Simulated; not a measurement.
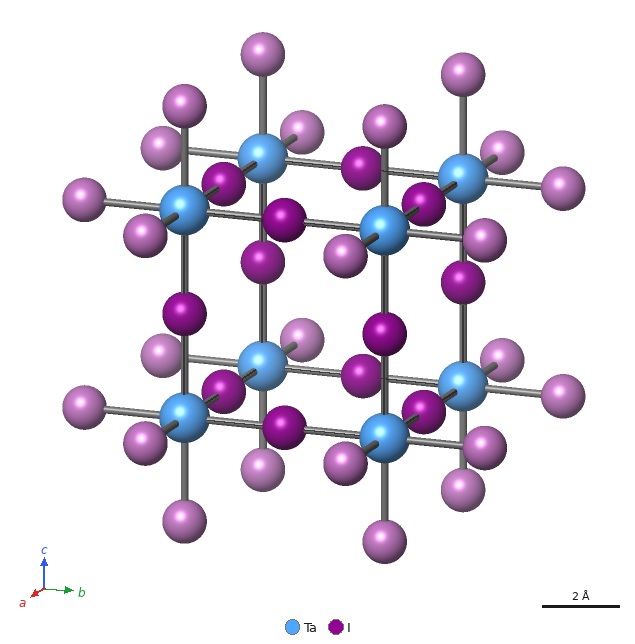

We look at a ball-and-stick model of the crystal slightly off an axis. The parallelepiped is the conventional unit cell. Neighbours across the faces are drawn wherever a bond reaches them, in fainter colours.

TaI3, ReO₃ type, space group Pm-3m (No. 221), a = 5.608 Å, b = 5.608 Å, c = 5.608 Å, α = 90.00°, β = 90.00°, γ = 90.00°. The model was built from a structure type filled with these elements by a generator (whether the compound takes this form wasn't checked). Earlier steps of the study, as a rule a relaxation of our own, may have changed the cell and positions, so they can lie some per cent off the listed ones. It went into a calculation with the program.

This one geometry was computed with an electronic-structure code (DFT, plane waves, PAW) at four levels of theory: PBE, r2SCAN, PBEsol and LDA.

Which level gives the highest pressure at this volume, and what does that say about its equilibrium volume?

Answer. Highest: PBE (0.0 GPa) and r2SCAN (0.1 GPa), which points to the largest equilibrium volume. Lowest, with the smallest volume: LDA (-3.0 GPa). Levels within 0.5 GPa of each other can't be told apart.

How does the band gap change with the level of theory?

Answer. All levels give a metal.

Collect the results in a table.

Answer.
| level | cutoff (eV) | k-mesh of the run's cell | gap (eV) | pressure (GPa) | absolute moment (μB/atom) |
| --- | --- | --- | --- | --- | --- |
| PBE | 420 | 6×6×3 | metal | 0.0 | 0.36 |
| r2SCAN | 500 | 6×6×3 | metal | 0.1 | 0.47 |
| PBEsol | 420 | 6×6×3 | metal | -1.8 | 0.33 |
| LDA | 420 | 6×6×3 | metal | -3.0 | 0.25 |

Gaps are taken on the k-mesh, the band path or extra points of each run.

Wall times with 8 atoms in the input: LDA single point, 24 s; PBEsol single point, 24 s; r2SCAN single point, 2.1 min; PBE single point, 4.9 min. They ran on 2 threads of Arm Neoverse V2. Launch command: `dft run input.yaml --threads 2 --pin off --max-ram 2662MiB --backend cpu --events-out ev --progress --plain --runs-dir out`. The times give a sense of scale, and aren't a controlled comparison. The hosts were shared with other jobs. The program was a development build.
